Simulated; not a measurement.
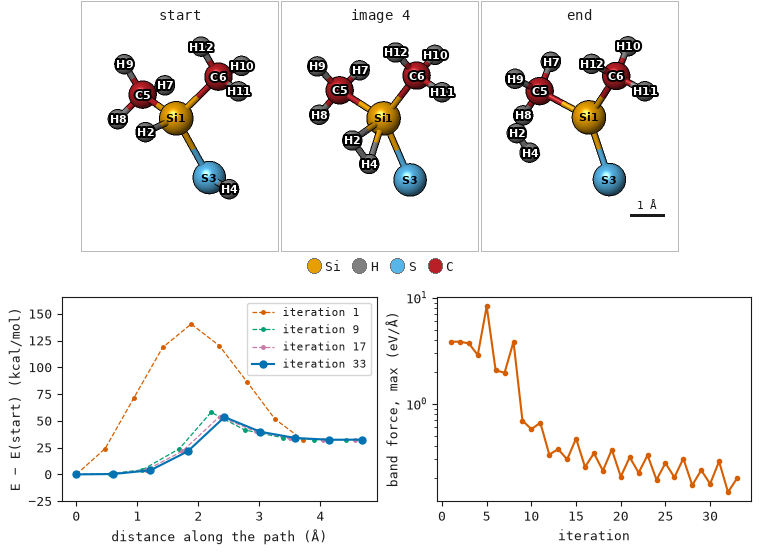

A search for the minimum-energy path of C2H8SSi by the nudged elastic band. Images are numbered from 0 (start) to 8 (end). The plot follows the band through its iterations. A ball-and-stick model, seen from a free direction.

These are results of RKS wB97X-V/def2-SVP, not measurements. Settings: 7 movable images; climbing image.

### Judge this run.

The result isn't final. The run hit its time limit after 33 iterations, unconverged. The largest component of the band force went from 3.8 to 0.2 eV/Å. The barrier read from it is provisional, though the highest image hardly moved in the last two iterations. The largest force component is 0.31 eV/Å at the start and 0.35 eV/Å at the end; an end with forces this large is no minimum, and the barrier measured from it can be far off. The first iteration put the highest image at 140.5 kcal/mol. Forward barrier 53.6 kcal/mol, backward barrier 21.1 kcal/mol, with image 4 at the top; the reaction energy is +32.5 kcal/mol.

Timing: the run behind this (12 atoms in its input) was stopped at its time limit after 15 min of wall time on 4 threads of Arm Neoverse V1. Command: `dft run in.yaml --threads 4 --pin off --events-out ev --progress --plain --max-ram 9574MiB`. The host was shared, and the program was a development build.
